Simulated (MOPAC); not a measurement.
**Excited-state calculation, with input and output: C$_{2}$H$_{5}$FSi$_{2}$**

- system: C$_{2}$H$_{5}$FSi$_{2}$, SMILES C=C1[SiH2][SiH]1F
- method: PM6-DH2, closed shell, dispersion DH2, COSMO solvent dmso (MOPAC 23.2.5)

The geometry comes from this level: GFN2-xTB.

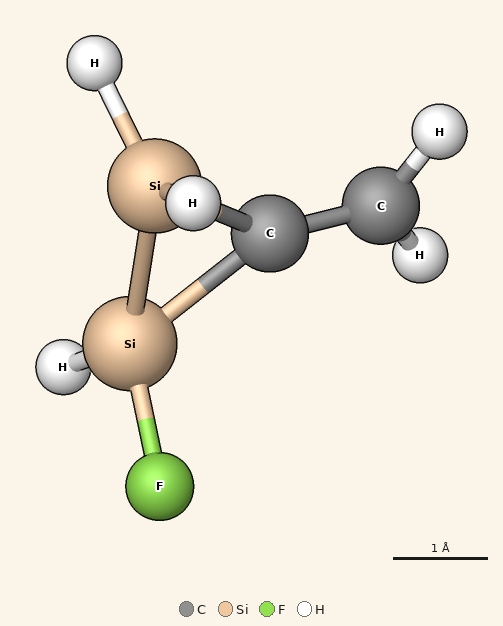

Fig. 1: The structure as given in the input (ball-and-stick view, seen at a tilt). Bond lengths as drawn: C–C 1.32 Å, C–H 1.08 Å, C–Si 1.90 to 1.92 Å, F–Si 1.63 Å, H–Si 1.45 to 1.46 Å and Si–Si 2.30 Å.

Input file (c2h5fsi2.mop)
```
MECI 1SCF EPS=46.8 ITRY=94 SHIFT=-5 SCFCRT=1D-7 C.I.=(30,3) PM6-DH2 AUX(PRECISION=6) THREADS=1
C2H5FSi2

C     0.000000  0    0.000000  0    0.000000  0   0   0   0
C     1.318987  1    0.000000  0    0.000000  0   1   0   0
Si    1.917117  1  142.310360  1    0.000000  0   2   1   0
Si    1.903144  1  143.822240  1 -178.758690  1   2   1   3
F     1.626976  1  113.421670  1   71.428420  1   4   2   1
H     1.082631  1  122.501190  1    1.285560  1   1   2   4
H     1.082590  1  114.946810  1  179.938060  1   1   6   2
H     1.464450  1  118.335790  1  -64.446280  1   3   2   1
H     1.464263  1  109.498370  1 -136.186650  1   3   8   2
H     1.453046  1  100.771440  1  134.703880  1   4   5   2
```

Run on 1 thread of Arm Neoverse N1, 98 GiB of memory available, shared host.

Run as:
```bash
mopac c2h5fsi2.mop
```

Log
```
MOPAC v23.2.5
PM6-DH2 CALCULATION RESULTS

 *  PM6-DH2    - CORRECT DISPERSION AND HYDROGEN BOND TERMS USING PM6-DH2
 *  C.I.=(N,M) - 3 DOUBLY FILLED LEVELS USED IN A C.I. INVOLVING 30 M.O.'S
 *  EPS=46.8   - USE COSMO IMPLICIT SOLVATION MODEL
 *  1SCF       - DO 1 SCF AND THEN STOP
 *  THREADS=1  - MULTI-THREADING NOT USED
 *  SCFCRT     - DEFAULT SCF CRITERION REPLACED BY   0.100E-06
 *  SHIFT      - A DAMPING FACTOR OF   -5.00 DEFINED
 *  ITRY=      - DO A MAXIMUM OF    94 ITERATIONS FOR SCF
 *  AUX        - OUTPUT AUXILIARY INFORMATION
 *  MECI       - M.E.C.I. WORKING TO BE PRINTED
 *
 *      Maximum size of open space = 29 M.O.s
 *      Size requested: 30
 *

          Maximum size of open space = 29 M.O.s
 *
 *  Errors detected in keywords.  Job stopped here to avoid wasting time.
 *

 *                                                                            *
 *     Error and normal termination messages reported in this calculation     *
 *                                                                            *
 * Maximum size of open space = 29 M.O.s                                      *
 * JOB ENDED NORMALLY                                                         *
 *                                                                            *

 TOTAL JOB TIME:             0.00 SECONDS

 == MOPAC DONE ==
```

What the run reported

- outcome: refused by the program

Some settings of this run were drawn to be unusual or wrong. The program refused the input: “Maximum size of open space = 29 M.O.s”
